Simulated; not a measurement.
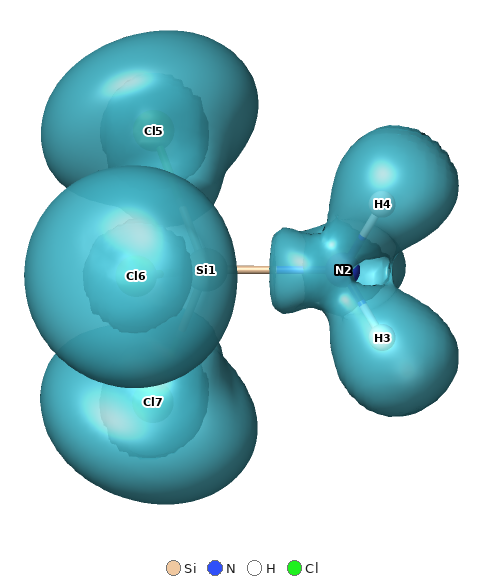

Figure. Cl3H2NSi. Isosurface of the ELF at 0.75 (cyan), seen across its widest extent. Only the valence region is drawn (cores and ρ < 0.01 e/Å³ removed).

Level of theory: RHF/cc-pVDZ.

Input file:

```
crystal:
  periodic: [false, false, false]
  atoms:
    - { symbol: Si, position_ang: [0.0, 0.0, 0.0] }
    - { symbol: "N", position_ang: [0.0, 0.0, 1.82] }
    - { symbol: H, position_ang: [-0.877, -0.2713, 2.35] }
    - { symbol: H, position_ang: [0.877, 0.2713, 2.35] }
    - { symbol: Cl, position_ang: [2.0086, 0.0, -0.7093] }
    - { symbol: Cl, position_ang: [-1.0032, 1.7381, -0.7093] }
    - { symbol: Cl, position_ang: [-1.0032, -1.7381, -0.7093] }
basis:
  gaussian: { orbitals: cc-pVDZ }
hamiltonian:
  xc: hf
relax:
  f_tol: 0.02
  max_steps: 40
output:
  orbitals: {}
```

Launched as:

```sh
dft run input.yaml --threads 1 --pin off --max-ram 2048MiB --backend cpu --events-out ev --progress --plain --runs-dir out
```

The fields are those of the run's last geometry, not of the input's.

### Where are the electrons localised?

The ELF exceeds this value in three regions on Cl in which the atom's valence shell and bonds are merged and one joined region spread over several atoms (H, N), in which their bonds and any lone pairs are merged.

Values along some short contacts:
Si–N (1.70 Å): the ELF peaks at about 0.90 between the atoms, as expected for a polar covalent bond. Si–Cl (2.06 Å): the ELF peaks at about 0.90 between the atoms: a shared but strongly polarised pair.

Timing: the run behind this (7 atoms in its input) took 15 s (wall time) on one thread of Intel Xeon 6975P-C (Granite Rapids), with a peak memory of 0.24 GiB. The host was shared with other jobs. The program was a development build.
